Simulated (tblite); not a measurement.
## Run report: C₃H₉N, frequency calculation

C₃H₉N, computed with GFN2-xTB harmonic vibrations, gas phase (tblite 0.8.0).

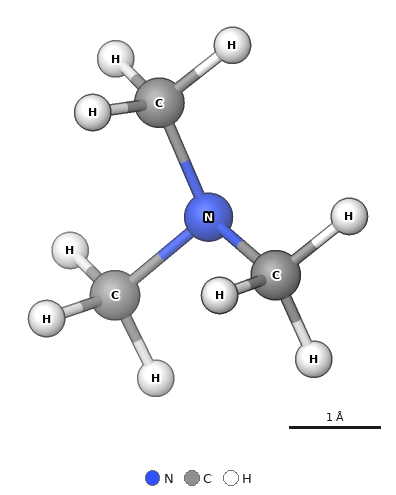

The structure as given in the input (ball-and-stick view, seen at a tilt).

Results in brief:

```tsv
quantity	value
outcome	converged
total energy	−378.9100 eV
zero-point energy	73.8380 kcal/mol
hardware	1 CPU thread, shared host
peak memory	0.33 GiB
```

Input:
```
{"job": {"kind": "ir", "xc": "GFN2-xTB", "basis": "xTB"}, "charge": 0, "multiplicity": 1}
N      0.133559    -0.108427     0.525701
C      0.217638     1.328902     0.381195
C     -1.225913    -0.575934     0.359059
C      1.038401    -0.778696    -0.383103
H     -0.057511     1.672510    -0.629542
H     -0.449673     1.800241     1.100985
H      1.237443     1.649066     0.590462
H     -1.636860    -0.348864    -0.638311
H     -1.253512    -1.654409     0.507768
H     -1.859009    -0.105821     1.110457
H      0.802057    -0.583715    -1.441993
H      0.989304    -1.852551    -0.209620
H      2.055300    -0.441328    -0.187106
```

The first line tells a small driver script what to run in tblite; the rest is the geometry in Å.

Launched with:
```bash
OMP_NUM_THREADS=1 python <driver script> task.json out
```

Log:
```
mode    cm-1     km/mol
  1     217.9      0.00
  2     236.2      0.25
  3     237.7      0.26
  4     372.2     11.41
  5     422.6      0.65
  6     423.9      0.65
  7     872.0     20.79
  8    1025.1      0.00
  9    1060.1      8.65
 10    1060.6      8.14
 11    1080.4      9.04
 12    1080.6      9.15
 13    1190.3     15.65
 14    1276.1      4.99
 15    1277.3      5.18
 16    1412.8      2.85
 17    1412.9      2.86
 18    1429.2      0.01
 19    1486.5      2.32
 20    1486.9      4.09
 21    1487.1      3.85
 22    1495.7      1.67
 23    1495.8      1.62
 24    1505.1     10.60
 25    2832.0     25.89
 26    2832.6     26.29
 27    2847.6    245.80
 28    3008.4      2.01
 29    3013.8      6.27
 30    3015.1     14.44
 31    3017.0     26.87
 32    3018.6     82.09
 33    3020.3    107.11
ZPE 308.940  H(298)-E 326.087  G(298)-E 239.444 kJ/mol  S 290.60 J/(mol K)
```

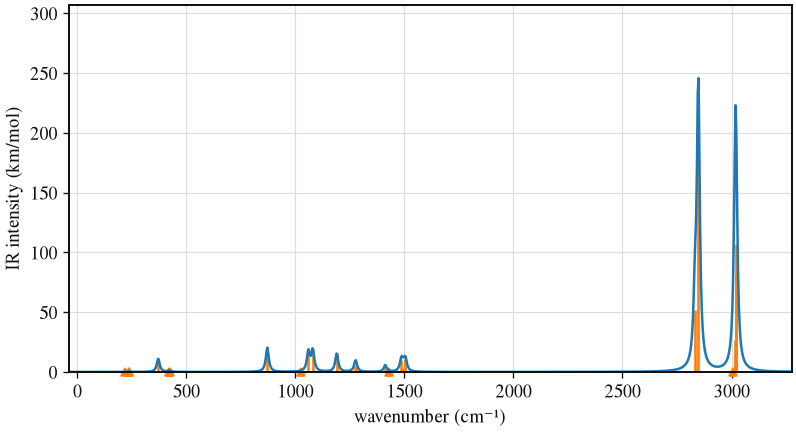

Harmonic infrared spectrum, unscaled: sticks (degenerate modes added up, dark ones marked on the axis) with a Lorentzian envelope of 16 cm⁻¹ full width, scaled to the tallest stick. 33 modes from 218 to 3020 cm⁻¹, none imaginary. The strongest line is at 2848 cm⁻¹ (246 km/mol).

Cost: the GFN2-xTB harmonic vibrations run behind this (13 atoms in its input) needed 0.23 s (wall time) on one thread of Arm Neoverse V1. The machine was shared with other jobs, which can slow a run.
